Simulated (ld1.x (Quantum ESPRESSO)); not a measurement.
# Pseudopotential generation for Tc: PAW, PBE

Do these settings give a usable potential? It is generated, then checked for transferability, scattering, ghosts and hardness.

Method: ld1.x (Quantum ESPRESSO) 7.5, PBE, scalar-relativistic.

### Step 1. The atom and the settings

The settings as typed:

* element: technetium (Tc, Z = 43)
* type: PAW
* frozen core: [Ar] 3d10
* valence charge: 15
* reference configuration: 4s2 4p6 4d5 5s1 5p0 (charge +1)
* partial waves: 4s (bound): rcut 1.35, rcutus 1.55 bohr; 5s (bound): rcut 1.35, rcutus 1.55 bohr; 4p (bound): rcut 1.75, rcutus 2.10 bohr; 5p (bound, empty): rcut 1.75, rcutus 2.10 bohr; 4d (bound): rcut 1.25, rcutus 1.60 bohr; 4d channel at 1.8 Ry: rcut 1.25, rcutus 1.60 bohr
* local potential: all-electron potential smoothed inside 1.90 bohr (lloc = -1)
* core correction: not asked for
* augmentation charge: BESSEL, radius 1.10 bohr

### Step 2. Generation

Input file Tc.in:

```
 &input
   title='Tc', zed=43., rel=1, dft='PBE', iswitch=3,
   config='[Kr] 4d5 5s1 5p0',
   nld=3, rlderiv=2.30, eminld=-8.0, emaxld=5.0, deld=0.04
 /
 &inputp
   pseudotype=3, lpaw=.true., tm=.true., lloc=-1, rcloc=1.90,
   nlcc=.false.,
   which_augfun='BESSEL', rmatch_augfun=1.10,
   file_pseudopw='Tc.UPF', file_wfcaegen='ae.wfc', file_wfcncgen='nc.wfc', file_beta='beta', file_chi='chi', file_wfcusgen='us.wfc'
 /
6
4S  1  0   2.00   0.00  1.35  1.55  0.0
5S  2  0   1.00   0.00  1.35  1.55  0.0
4P  2  1   6.00   0.00  1.75  2.10  0.0
5P  3  1   0.00   0.00  1.75  2.10  0.0
4D  3  2   5.00   0.00  1.25  1.60  0.0
4D  3  2   0.00   1.80  1.25  1.60  0.0
 &test
   configts(1)='4s2 4p6 4d5 5s1 5p0'
 /
```

Command:

```bash
$ ld1.x < Tc.in > Tc.out
```

The output, Tc.out (without the banner and most projector matrices):

```text
     Program LD1 v.7.5
     --------------------------- All-electron run ----------------------------

     Tc
     scalar relativistic calculation

     atomic number is 43.00
     dft =PBE   lsd =0 sic =0 latt =0  beta=0.20 tr2=1.0E-14
     Exchange-correlation= PBE
                           (   1   4   3   4   0   0   0)
     mesh =1231 r(mesh) = 100.86670 a.u. xmin = -7.00 dx = 0.01250
     1 Ry =  13.60569312 eV, c = 137.03599908

     n l     nl                  e(Ry)          e(Ha)          e(eV)
     1 0     1S 1( 2.00)     -1534.3833      -767.1916    -20876.3479
     2 0     2S 1( 2.00)      -219.3864      -109.6932     -2984.9045
     2 1     2P 1( 6.00)      -196.4031       -98.2015     -2672.1998
     3 0     3S 1( 2.00)       -38.6727       -19.3363      -526.1687
     3 1     3P 1( 6.00)       -31.1277       -15.5638      -423.5135
     4 0     4S 1( 2.00)        -5.9493        -2.9746       -80.9441
     4 1     4P 1( 6.00)        -3.8897        -1.9449       -52.9224
     3 2     3D 1(10.00)       -18.9193        -9.4596      -257.4097
     4 2     4D 1( 5.00)        -1.0360        -0.5180       -14.0957
     5 0     5S 1( 1.00)        -0.8374        -0.4187       -11.3936
     5 1     5P 1( 0.00)        -0.5048        -0.2524        -6.8676

     final scf error:  3.1E-15 reached in  27 iterations

     Etot =   -8570.590496 Ry,   -4285.295248 Ha, -116608.824173 eV

     Ekin =    8849.885131 Ry,    4424.942565 Ha,  120408.821264 eV
     Encl =  -20632.205433 Ry,  -10316.102717 Ha, -280715.455578 eV
     Eh   =    3467.790387 Ry,    1733.895194 Ha,   47181.691823 eV
     Exc  =    -256.060581 Ry,    -128.030290 Ha,   -3483.881682 eV

     normalization and overlap integrals

     s(1S/1S) =  1.000000  <r> =   0.0343  <r2> =    0.0016  r(max) =   0.0224
     s(2S/2S) =  1.000000  <r> =   0.1496  <r2> =    0.0264  r(max) =   0.1257
     s(2P/2P) =  1.000000  <r> =   0.1304  <r2> =    0.0208  r(max) =   0.1004
     s(3S/3S) =  1.000000  <r> =   0.4154  <r2> =    0.1976  r(max) =   0.3730
     s(3P/3P) =  1.000000  <r> =   0.4163  <r2> =    0.2016  r(max) =   0.3638
     s(4S/4S) =  1.000000  <r> =   1.0579  <r2> =    1.2681  r(max) =   0.9525
     s(4P/4P) =  1.000000  <r> =   1.1723  <r2> =    1.5746  r(max) =   1.0266
     s(3D/3D) =  1.000000  <r> =   0.3990  <r2> =    0.1910  r(max) =   0.3131
     s(4D/4D) =  1.000000  <r> =   1.6703  <r2> =    3.3788  r(max) =   1.2697
     s(5S/5S) =  1.000000  <r> =   3.0359  <r2> =   10.4413  r(max) =   2.6216
     s(5P/5P) =  1.000000  <r> =   3.8494  <r2> =   16.8694  r(max) =   3.2424

     ------------------------ End of All-electron run ------------------------

     --------------------- Generating PAW atomic setup --------------------

      Generating local potential from pseudized AE potential:
      Matching radius rcloc =   1.9000

      Local pseudo, rcloc= 1.894 Estimated cut-off energy=     6.75 Ry

      Computing core charge for PAW:

       r > 0.69 : true rho core
       r < 0.69 : rho core = a sin(br)/r    a=  31.10  b=   3.93

      Integrated core pseudo-charge :   6.94
      Wfc-us  4S rcutus= 1.551  Estimated cut-off energy=    22.27 Ry
      Wfc-us  5S rcutus= 1.551  Estimated cut-off energy=    43.67 Ry
      Wfc-us  4P rcutus= 2.093  Estimated cut-off energy=    19.86 Ry
      Wfc-us  5P rcutus= 2.093  Estimated cut-off energy=    37.38 Ry
      Wfc-us  4D rcutus= 1.590  Estimated cut-off energy=    44.93 Ry
      Wfc-us  4D rcutus= 1.590  Estimated cut-off energy=    59.88 Ry

     Required augmentation: BESSEL   radius:    1.100000
     Suggested rho cutoff for augmentation:  81.08 Ry

     Estimated PAW energy = -394.880241 Ryd

     The PAW screened D coefficients
     5.56986     2.21234     0.00000     0.00000     0.00000     0.00000
     2.21234     0.79649     0.00000     0.00000     0.00000     0.00000
     0.00000     0.00000    -1.89359     0.68667     0.00000     0.00000
     0.00000     0.00000     0.68667     0.10466     0.00000     0.00000
     0.00000     0.00000     0.00000     0.00000    -0.81341    -0.66943
     0.00000     0.00000     0.00000     0.00000    -0.66943    -0.55025

     The PAW descreened D coefficients (US)
    -1.77983    -0.77985     0.00000     0.00000     0.00000     0.00000
    -0.77985    -0.45099     0.00000     0.00000     0.00000     0.00000
     0.00000     0.00000     3.52295    -2.11558     0.00000     0.00000
     0.00000     0.00000    -2.11558    -3.66390     0.00000     0.00000
     0.00000     0.00000     0.00000     0.00000    -0.34766    -0.18564
     0.00000     0.00000     0.00000     0.00000    -0.18564    -0.06959

     ------------------- End of pseudopotential generation -------------------

     [... the all-electron block is printed once more ...]


     Computing logarithmic derivative in   2.29922
     Computing logarithmic derivative in   2.29922
     Computing the partial wave expansion
     R is outside the sphere for l=    0 j= 0.00
     R is outside the sphere for l=    0 j= 0.00
     R is outside the sphere for l=    1 j= 0.00
     R is outside the sphere for l=    1 j= 0.00
     R is outside the sphere for l=    2 j= 0.00
     R is outside the sphere for l=    2 j= 0.00

     ---------------------- Testing the pseudopotential ----------------------

     Tc
     scalar relativistic calculation

     atomic number is 43.00   valence charge is 15.00
     dft = SLA  PW   PBX  PBC   lsd =0 sic =0 latt =0  beta=0.20 tr2=1.0E-14
     mesh =1231 r(mesh) = 100.86670 xmin = -7.00 dx = 0.01250

     n l     nl             e AE (Ry)        e PS (Ry)    De AE-PS (Ry)
     1 0     4S   1( 2.00)       -5.94928       -5.94917       -0.00011
     2 1     4P   1( 6.00)       -3.88973       -3.88966       -0.00007
     3 2     4D   1( 5.00)       -1.03602       -1.03597       -0.00005
     2 0     5S   1( 1.00)       -0.83742       -0.83741       -0.00001
     3 1     5P   1( 0.00)       -0.50476       -0.50474       -0.00002

     eps = 1.2E-15  iter = 14

     Etot =   -8570.590496 Ry,   -4285.295248 Ha, -116608.824173 eV
     Etotps =  -394.880241 Ry,    -197.440121 Ha,   -5372.619384 eV

     Ekin =     223.878156 Ry,     111.939078 Ha,    3046.017492 eV
     Encl =    -487.484986 Ry,    -243.742493 Ha,   -6632.571120 eV
     Ehrt =     124.787629 Ry,      62.393815 Ha,    1697.822188 eV
     Ecxc =    -256.061041 Ry,    -128.030520 Ha,   -3483.887944 eV

     ---------------------- End of pseudopotential test ----------------------
```

It took 1.2 s on 1 thread of Neoverse-V2, shared host. This counts the later configuration tests of the new file too.

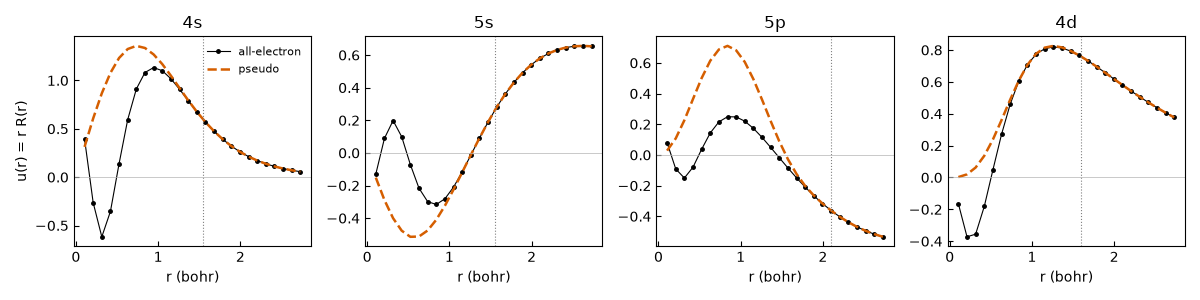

All-electron and pseudo partial waves (4s, 5s, 5p, 4d), with the matching radii dotted. The curves join 26 sampled radii, too few to resolve the innermost nodes.

### Step 3. Configuration tests

Input file Tc.test.in:

```
 &input
   title='Tc', zed=43., rel=1, dft='PBE', iswitch=2,
   config='[Kr] 4d5 5s1 5p0'
 /
 &test
   file_pseudo='Tc.UPF', nconf=8,
   configts(1)='4s2 4p6 4d5 5s1 5p0',
   configts(2)='4s2 4p6 4d5 5s2 5p0',
   configts(3)='4s2 4p6 4d5 5s0 5p0',
   configts(4)='4s2 4p6 4d4 5s0 5p0',
   configts(5)='4s2 4p6 4d5 5s1.5 5p0',
   configts(6)='4s1 4p6 4d5 5s2 5p0',
   configts(7)='4s2 4p6 4d5.5 5s1.5 5p0',
   configts(8)='4s2 4p6 4d6 5s1 5p0'
 /
```

Command:

```bash
$ ld1.x < Tc.test.in > Tc.test.out
```

Tc.test.out, the pseudopotential blocks:

```text
     ---------------------- Testing the pseudopotential ----------------------

     Tc
     scalar relativistic calculation

     atomic number is 43.00   valence charge is 15.00
     dft =SLA  PW   PBX  PBC   lsd =0 sic =0 latt =0  beta=0.20 tr2=1.0E-14
     mesh =1231 r(mesh) = 100.86670 xmin = -7.00 dx = 0.01250

     n l     nl             e AE (Ry)        e PS (Ry)    De AE-PS (Ry)
     1 0     4S   1( 2.00)       -5.94928       -5.94917       -0.00011
     2 1     4P   1( 6.00)       -3.88973       -3.88966       -0.00007
     3 2     4D   1( 5.00)       -1.03602       -1.03597       -0.00005
     2 0     5S   1( 1.00)       -0.83742       -0.83741       -0.00001
     3 1     5P   1( 0.00)       -0.50476       -0.50474       -0.00002

     eps = 5.7E-16  iter = 14

     Etot =   -8570.590496 Ry,   -4285.295248 Ha, -116608.824173 eV
     Etotps =  -394.880242 Ry,    -197.440121 Ha,   -5372.619386 eV

     Ekin =     223.878139 Ry,     111.939069 Ha,    3046.017255 eV
     Encl =    -487.484969 Ry,    -243.742485 Ha,   -6632.570892 eV
     Ehrt =     124.787629 Ry,      62.393815 Ha,    1697.822187 eV
     Ecxc =    -256.061040 Ry,    -128.030520 Ha,   -3483.887936 eV

     ---------------------- End of pseudopotential test ----------------------

     ---------------------- Testing the pseudopotential ----------------------

     Tc
     [...]
     n l     nl             e AE (Ry)        e PS (Ry)    De AE-PS (Ry)
     1 0     4S   1( 2.00)       -5.39325       -5.38999       -0.00326
     2 1     4P   1( 6.00)       -3.33261       -3.33471        0.00210
     3 2     4D   1( 5.00)       -0.48964       -0.48806       -0.00159
     2 0     5S   1( 2.00)       -0.37064       -0.37087        0.00022
     3 1     5P   1( 0.00)       -0.10285       -0.10193       -0.00092

     eps = 9.2E-15  iter = 17

     Etot =   -8571.189731 Ry,   -4285.594865 Ha, -116616.977176 eV
     Etotps =  -395.479701 Ry,    -197.739851 Ha,   -5380.775452 eV
     dEtot_ae =      -0.599235 Ry
     dEtot_ps =      -0.599460 Ry,   Delta E=       0.000225 Ry

     [...]
     ---------------------- End of pseudopotential test ----------------------

     ---------------------- Testing the pseudopotential ----------------------

     Tc
     [...]
     n l     nl             e AE (Ry)        e PS (Ry)    De AE-PS (Ry)
     1 0     4S   1( 2.00)       -6.58649       -6.58950        0.00302
     2 1     4P   1( 6.00)       -4.52668       -4.52563       -0.00105
     3 2     4D   1( 5.00)       -1.65381       -1.65550        0.00168
     2 0     5S   1( 0.00)       -1.35329       -1.35329        0.00000
     3 1     5P   1( 0.00)       -0.96265       -0.96809        0.00544  !

     eps = 3.7E-15  iter = 19

     Etot =   -8569.498933 Ry,   -4284.749466 Ha, -116593.972699 eV
     Etotps =  -393.788561 Ry,    -196.894280 Ha,   -5357.766314 eV
     dEtot_ae =       1.091563 Ry
     dEtot_ps =       1.091681 Ry,   Delta E=      -0.000117 Ry

     [...]
     ---------------------- End of pseudopotential test ----------------------
```

5 tests gave no usable energy difference (4s2 4p6 4d4 5s0 5p0; 4s2 4p6 4d5 5s1.5 5p0; 4s1 4p6 4d5 5s2 5p0; 4s2 4p6 4d5.5 5s1.5 5p0; others); the test run stopped with "negative rho".

The tests as a table, with energies relative to 4s2 4p6 4d5 5s1 5p0.

| valence configuration | charge | ΔE all-electron (eV) | error AE − PS (meV) |
| --- | --- | --- | --- |
| 4s2 4p6 4d5 5s2 5p0 | 0 | -8.153 | +3.1 |
| 4s2 4p6 4d5 5s0 5p0 | +2 | 14.851 | -1.6 |

### Step 4. Does it scatter like the atom?

Taken from the files of the generation run. The phase is arctan(r·u′/u) with u = r·R, unwrapped, with energies in Ry. A pole is an energy at which the radial function vanishes at the test radius. The pseudo phase is shifted by a multiple of π to meet the all-electron one at the reference energy. Levels narrower than the energy grid can be missing from the poles. Left out: s, p, where the overlap operator is not positive , so their phases aren't trusted. The last column is the largest difference on the grid between −1 and +1 Ry.

| channel | radius (bohr) | reference (Ry) | poles AE | poles PS | window around the reference with phases within 0.05 rad (Ry) | largest difference near zero (rad) |
| --- | --- | --- | --- | --- | --- | --- |
| d | 2.30 | -1.04 | -0.32 | -0.32 | the whole range | 0.000 |

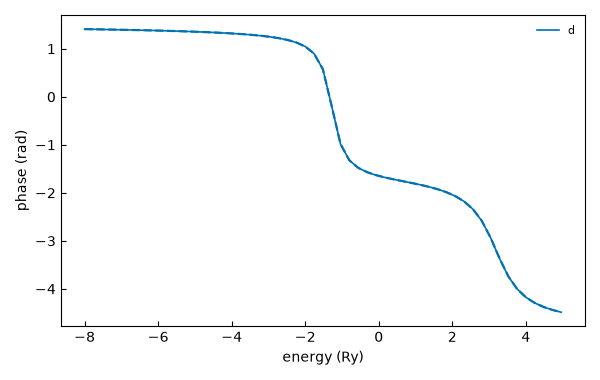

Phases by channel: all-electron solid, pseudo dashed.

### Step 5. Plane-wave convergence, by spherical Bessel functions

A separate test, outside the generator: the pseudo-atom's Hamiltonian at the reference potential is diagonalised in spherical Bessel functions j_l(qr) that vanish at 20 bohr, with q² up to the cutoff.

No cutoffs are read. The overlap operator is not positive in s, p (lowest eigenvalue -5.143), so the test is not defined there. The ghost test is not conclusive.

### Step 6. Outcome

```
                                                quantity                                                 value
                                                 cutoffs                                        not determined
                                            bound ghosts                                        not determined
                            largest test error (AE − PS)  +3.1 meV, for 4s2 4p6 4d5 5s2 5p0 (5 tests unsolved)
largest phase difference near zero energy, channels read                                             0.000 rad
         lowest eigenvalue of the overlap (Bessel basis)                                            -5.143 (p)
```

What this shows: The overlap operator is not positive definite in s, p, so a plane-wave run would break down once the basis is large enough. By total energies transferability is very good where solved: the largest error is 3.1 meV on 8.2 eV, for 4s2 4p6 4d5 5s2 5p0. The test run broke off, so later configurations gave nothing; the verdict rests on few tests. No cutoffs are read. Ghosts could not be judged. Near zero energy the phases of the channels with partial waves that could be evaluated agree within 0.001 rad. These are tests on the free atom; a crystal test is still owed.
